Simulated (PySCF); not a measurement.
**C2H3F2 (SMILES [CH2]C(F)F) at 6 levels**

Aim: a comparison of 6 runs (U-wB97M-V/def2-SVPD, U-wB97X/def2-SVPD, UB2PLYP/def2-SVPD, UBHLYP/def2-SVPD, UCAM-B3LYP/def2-SVPD, UM06-2X/def2-SVPD) of C2H3F2. The job is set up through a Python script.

Program for the calculation: PySCF 2.14.0.

1 further run of the same task is left out (set aside as unsound or not needed). Runs told in other sessions of the task aren't counted.

**1. Starting point**

C2H3F2: 7 atoms, total charge 0, spin state doublet. As SMILES, `[CH2]C(F)F`. The C2–F4 distance was set to 2.042 Å, away from the relaxed value. At this shape a bond of the SMILES string is far longer than usual.

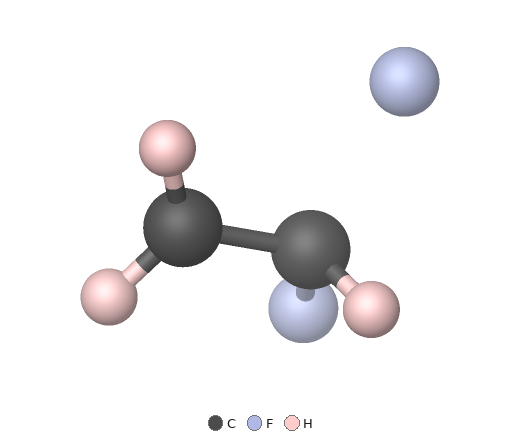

The structure, seen from a chosen angle (carbon dark grey, fluorine light blue, hydrogen pink).

**2. The energy at U-wB97M-V/def2-SVPD (run 1)**

Contents of input.xyz:

```xyz
7
C2H3F2
C     -0.170688     1.234770     0.339615
C      0.646112     0.008570     0.355215
F      0.797212    -0.452730     1.627515
F     -0.245800    -1.466400    -0.738900
H     -0.760088     1.469670    -0.534985
H     -0.078688     1.943370     1.150115
H      1.657012     0.144770    -0.056185
```

Contents of input.py:

```python
from pyscf import gto, dft

molecule = gto.Mole()
molecule.atom = 'input.xyz'
molecule.verbose = 3
molecule.basis = 'def2-svpd'
molecule.max_memory = 1860
molecule.spin = 1
molecule.charge = 0
molecule.build()

mf = dft.UKS(molecule)
mf.xc = 'wb97m-v'
mf.nlcgrids.level = 1
mf.grids.level = 5
mf.conv_tol = 1e-10
mf.kernel()
if not mf.converged:
    mf = mf.newton().run(mf.mo_coeff, mf.mo_occ)

etot = mf.e_tot
print(f'total energy: {etot:.8f} hartree')
```

On the command line:

```
$ OMP_NUM_THREADS=1 python input.py
```

Output:

```text
<dir> SyntaxWarning: invalid escape sequence '\W'
  S = {(paw_set(r)[0], bool(re.search(r"spin_orbit\W+true|paw_fr", str((r.get("files") or {}).get("input") or "")) or re.search("(?i)spin.orbit\W+(value\W+)?(true|yes)|value\W+spin-orbit", json.dumps(r.get("inputs"), default=str)))) for r in records}

WARN: HOMO -0.191474617209319 >= LUMO -0.191474617209318

converged SCF energy = -277.253676870851  <S^2> = 0.77230328  2S+1 = 2.0221803
total energy: -277.25367687 hartree
```

Run time: 4 min. Hardware: 1 thread of Arm Neoverse V1, shared host; peak memory 0.65 GiB.

**3. A single-point energy at U-wB97X/def2-SVPD (run 2)**

Contents of input.py:

```python
from pyscf import gto, dft

mol = gto.Mole()
mol.atom = '''
C   -0.170688   1.234770   0.339615
C    0.646112   0.008570   0.355215
F    0.797212  -0.452730   1.627515
F   -0.245800  -1.466400  -0.738900
H   -0.760088   1.469670  -0.534985
H   -0.078688   1.943370   1.150115
H    1.657012   0.144770  -0.056185
'''
mol.basis = 'def2-svpd'
mol.verbose = 3
mol.max_memory = 1860
mol.spin = 1
mol.charge = 0
mol.build()

mf = dft.UKS(mol)
mf.xc = 'wb97x'
mf.conv_tol = 1e-10
mf.grids.level = 5
mf.kernel()
if not mf.converged:
    mf = mf.newton().run(mf.mo_coeff, mf.mo_occ)

e_tot = mf.e_tot
print(f'total energy: {e_tot:.8f} hartree')
```

On the command line:

```
$ OMP_NUM_THREADS=1 python input.py
```

Output:

```text
<dir> SyntaxWarning: invalid escape sequence '\W'
  S = {(paw_set(r)[0], bool(re.search(r"spin_orbit\W+true|paw_fr", str((r.get("files") or {}).get("input") or "")) or re.search("(?i)spin.orbit\W+(value\W+)?(true|yes)|value\W+spin-orbit", json.dumps(r.get("inputs"), default=str)))) for r in records}

converged SCF energy = -277.280959734216  <S^2> = 0.78554439  2S+1 = 2.035234
total energy: -277.28095973 hartree
```

Wall time 84 s (1 thread of Arm Neoverse V1, shared host); peak memory 0.59 GiB.

Runs 3 to 4 aren't shown in full; the table further down has their settings and results.

**4. The energy at UCAM-B3LYP/def2-SVPD (run 5)**

Contents of job.py:

```python
from pyscf import gto, dft

system = gto.M(
    atom=[
    ('C', (-0.170688, 1.234770, 0.339615)),
    ('C', (0.646112, 0.008570, 0.355215)),
    ('F', (0.797212, -0.452730, 1.627515)),
    ('F', (-0.245800, -1.466400, -0.738900)),
    ('H', (-0.760088, 1.469670, -0.534985)),
    ('H', (-0.078688, 1.943370, 1.150115)),
    ('H', (1.657012, 0.144770, -0.056185)),
],
    max_memory=1860,
    spin=1,
    basis='def2-svpd',
    verbose=4,
)

mf = dft.UKS(system)
mf.xc = 'cam-b3lyp'
mf.conv_tol = 1e-10
mf.grids.level = 5
mf.kernel()
if not mf.converged:
    mf = mf.newton().run(mf.mo_coeff, mf.mo_occ)

etot = mf.e_tot
print('E = %.10f Eh' % etot)
```

On the command line:

```
$ OMP_NUM_THREADS=1 python job.py
```

Output:

```text
<dir> SyntaxWarning: invalid escape sequence '\W'
  S = {(paw_set(r)[0], bool(re.search(r"spin_orbit\W+true|paw_fr", str((r.get("files") or {}).get("input") or "")) or re.search("(?i)spin.orbit\W+(value\W+)?(true|yes)|value\W+spin-orbit", json.dumps(r.get("inputs"), default=str)))) for r in records}

PySCF version 2.14.0

[... 133 lines left out ...]
converged SCF energy = -277.259709532098  <S^2> = 0.78371369  2S+1 = 2.0334342
E = -277.2597095321 Eh
```

Run time: 84 s. Hardware: 1 thread of Arm Neoverse V1, shared host; peak memory 0.59 GiB.

**5. The energy at UM06-2X/def2-SVPD (run 6)**

Contents of calc.py:

```python
from pyscf import gto, dft

mol = gto.M(
    atom='''
C       -0.170688       1.234770       0.339615
C        0.646112       0.008570       0.355215
F        0.797212      -0.452730       1.627515
F       -0.245800      -1.466400      -0.738900
H       -0.760088       1.469670      -0.534985
H       -0.078688       1.943370       1.150115
H        1.657012       0.144770      -0.056185
''',
    basis='def2-svpd',
    verbose=4,
    max_memory=1860,
    spin=1,
)

calc0 = dft.UKS(mol)
calc0.xc = 'm06-2x'
calc0.conv_tol = 1e-10
calc0.grids.level = 5
calc0.kernel()
if not calc0.converged:
    calc0 = calc0.newton().run(calc0.mo_coeff, calc0.mo_occ)

e_tot = calc0.e_tot
print(f'total energy: {e_tot:.8f} hartree')
```

On the command line:

```
$ OMP_NUM_THREADS=1 python calc.py
```

Output:

```text
<dir> SyntaxWarning: invalid escape sequence '\W'
  S = {(paw_set(r)[0], bool(re.search(r"spin_orbit\W+true|paw_fr", str((r.get("files") or {}).get("input") or "")) or re.search("(?i)spin.orbit\W+(value\W+)?(true|yes)|value\W+spin-orbit", json.dumps(r.get("inputs"), default=str)))) for r in records}

PySCF version 2.14.0

[... 134 lines left out ...]
converged SCF energy = -277.226597430224  <S^2> = 0.78138752  2S+1 = 2.031145
total energy: -277.22659743 hartree
```

Wall time 2.7 min (1 thread of Arm Neoverse V1, shared host); peak memory 0.64 GiB.

**6. All runs side by side**

| run | level | nlc grid | frozen core orbitals | energy (Eh) | dipole moment (D) | HOMO energy (eV) | LUMO energy (eV) | wall time |
| --- | --- | --- | --- | --- | --- | --- | --- | --- |
| 1 | U-wB97M-V/def2-SVPD | 1 | – | -277.253677 | 5.14 | -10.46 | -2.05 | 4 min |
| 2 | U-wB97X/def2-SVPD | – | – | -277.280960 | 5.08 | -10.69 | -1.97 | 84 s |
| 3 | UB2PLYP/def2-SVPD | – | 4 | -277.120177 | 4.69 | -9.62 | -2.35 | 74 s |
| 4 | UBHLYP/def2-SVPD | – | – | -277.214893 | 4.85 | -9.63 | -2.84 | 72 s |
| 5 | UCAM-B3LYP/def2-SVPD | – | – | -277.259710 | 5.07 | -9.74 | -3.03 | 84 s |
| 6 | UM06-2X/def2-SVPD | – | – | -277.226597 | 5.15 | -9.42 | -3.04 | 2.7 min |

**7. Outcome**

| quantity | value |
| --- | --- |
| run 6: total energy | -277.22660 Eh |
| run 6: dipole moment | 5.15 D |
| run 6: HOMO energy (highest over α and β) | -9.42 eV |
| run 6: LUMO energy (lowest over α and β) | -3.04 eV |
| run 6: ⟨S²⟩ | 0.781 |

The dipole moment (its size) runs from 4.69 D (UB2PLYP/def2-SVPD) to 5.15 D (UM06-2X/def2-SVPD). A double hybrid's value is that of its SCF part. Totals of different functionals can't be ranked against each other. Spin contamination of the reference: run 3 ⟨S²⟩ = 0.89, run 4 ⟨S²⟩ = 0.86. All runs together took 12 min, the longest 4 min.
